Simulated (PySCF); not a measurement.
**At²⁺: atomic calculation**

- system: At²⁺, configuration 1s2 2s2 2p6 3s2 3p6 3d10 4s2 4p6 4d10 4f14 5s2 5p6 5d10 6s2 6p2 7s1, multiplicity 4.
- method: unrestricted B3LYP, def2-TZVPPD with ECP60, scalar-relativistic core potential (PySCF)

Results in brief:

- outcome: converged
- total energy (valence electrons, under a core potential): −261.045605 hartree
- ⟨S²⟩: 3.751
- ⟨L²⟩: 3.30
- SCF iterations: 11
- hardware: 1 CPU thread, shared host
- CPU time: 2.8 s (integrals apart)

Remarks:

The driver held the occupations shell by shell, and empty p levels lie below the filled 7s. This is not the ground configuration of the species. ⟨L²⟩ departs from that of the intended term, so the determinant mixes terms.

Input file:
```python
from pyscf import gto, scf, dft, mp, cc
mol = gto.M(atom="At 0 0 0", charge=2, spin=3, symmetry="D2h",
            basis="def2-TZVPPD",
            ecp="def2-TZVPPD")
mf = dft.UKS(mol, xc="B3LYP")
mf.irrep_nelec = {'Ag': (5, 4), 'B1g': (1, 1), 'B2g': (1, 1), 'B3g': (1, 1), 'B1u': (2, 1), 'B2u': (2, 1), 'B3u': (1, 1)}
mf.kernel()
```

The script is an equivalent of what the driver set up; the driver started from orbitals of its own, so the log can be shorter than this script's would be, and it computed the properties (radii, ⟨L²⟩, response) afterwards. It held the occupations shell by shell, which the script's counts by irreducible representation don't always enforce.

Log (extracts):
```
damping factor = 0
level_shift factor = 0
DIIS = <class 'pyscf.scf.diis.CDIIS'>
diis_start_cycle = 1
diis_space = 10
diis_damp = 0
SCF conv_tol = 1e-09
SCF conv_tol_grad = None
number electrons alpha = 13  beta = 10
XC functionals = B3LYP
    P. J. Stephens, F. J. Devlin, C. F. Chabalowski, and M. J. Frisch.,  J. Phys. Chem. 98, 11623 (1994)
cycle= 1 E= -261.043480624813  delta_E= -0.00781  |g|= 0.0114  |ddm|= 0.949
cycle= 2 E= -261.044052153423  delta_E= -0.000572  |g|= 0.00597  |ddm|= 0.145
cycle= 3 E= -261.044425717607  delta_E= -0.000374  |g|= 0.00449  |ddm|= 0.112
cycle= 4 E= -261.044853228508  delta_E= -0.000428  |g|= 0.00379  |ddm|= 0.154
cycle= 5 E= -261.045594957906  delta_E= -0.000742  |g|= 0.00264  |ddm|= 0.652
cycle= 6 E= -261.045573331326  delta_E= 2.16e-05  |g|= 0.000914  |ddm|= 0.158
cycle= 7 E= -261.04560451514  delta_E= -3.12e-05  |g|= 0.000316  |ddm|= 0.15
cycle= 8 E= -261.04560504576  delta_E= -5.31e-07  |g|= 9.37e-05  |ddm|= 0.0108
cycle= 9 E= -261.045605097282  delta_E= -5.15e-08  |g|= 2.33e-05  |ddm|= 0.00594
cycle= 10 E= -261.045605100777  delta_E= -3.49e-09  |g|= 1.55e-06  |ddm|= 0.0013
cycle= 11 E= -261.045605100798  delta_E= -2.07e-11  |g|= 1.48e-07  |ddm|= 0.000105
converged SCF energy = -261.045605100798  <S^2> = 3.7509483  2S+1 = 4.0004741
```

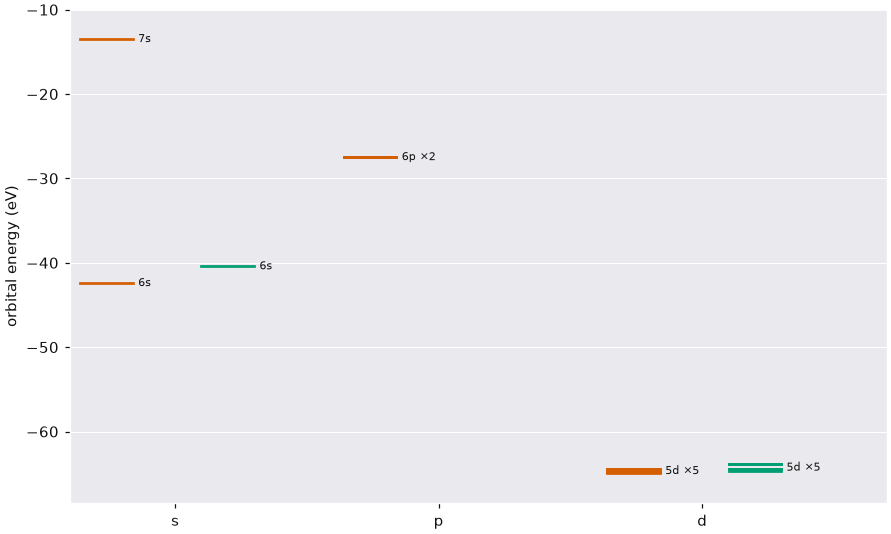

Fig. 1: Orbital energies of the mean field, from the top down to −64.9 eV, by angular momentum, α spin at the left of each column and β at the right; ×n counts the orbitals under one label. Empty levels that the record names by l alone aren't drawn. The highest filled orbital is 7s α at −13.5 eV, the lowest empty one p α at −25.6 eV.
